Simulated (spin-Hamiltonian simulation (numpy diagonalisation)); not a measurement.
# Mn⁴⁺: resonance fields against angle

Each point is a computed resonance of Mn⁴⁺ at 9.4 GHz for one direction of the field in the zx plane; larger points absorb more strongly. Spin S = 3/2; g⊥ = 1.9955 and g∥ = 1.9944; D = 7230 MHz; E = 121 MHz. Nuclei are left out.

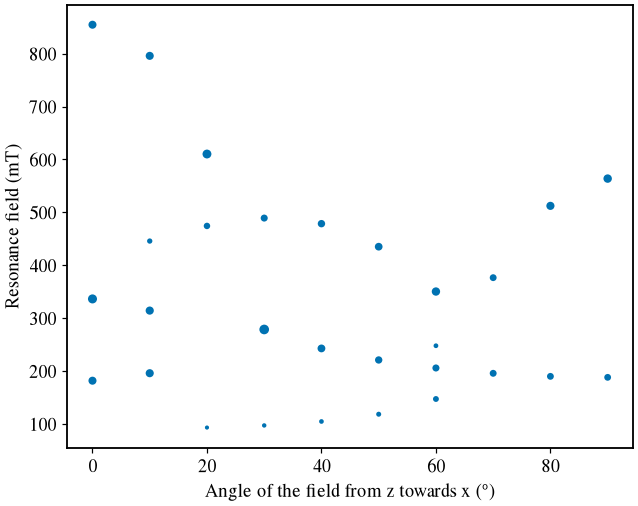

A spin of 3/2 has three allowed transitions in a strong field; where the zero-field splitting mixes the levels, further weak ones appear. With the field along z the lines run from 181.7 to 854.7 mT.
